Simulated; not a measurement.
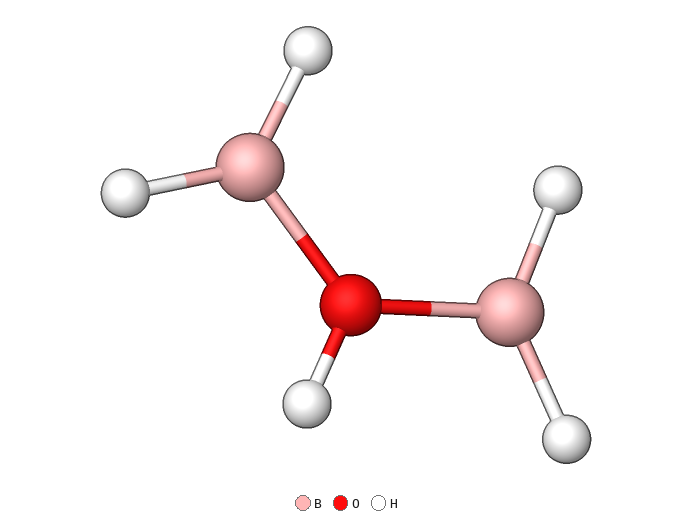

Every bond is drawn as one stick, whatever its order.

State: charge +1, singlet. The geometry was computed by an optimisation with PBE0-D4/def2-TZVP. No frequency run is at hand to confirm it as a minimum.

Describe the molecule.

It has 8 atoms: 2 boron, 5 hydrogen and 1 oxygen (B2H5O(+)). As SMILES it reads `B[OH+]B`. It has no ring. Among its groups: B–H bond. This geometry has C2v symmetry. All atoms lie on one plane. Coordination: 2 B trigonal planar; 1 O trigonal planar.

The PBE0-D4/def2-TZVP relaxation behind this (8 atoms in its input) took 14 s on 2 threads of Arm Neoverse V1. The host was shared, and the program was a development build.
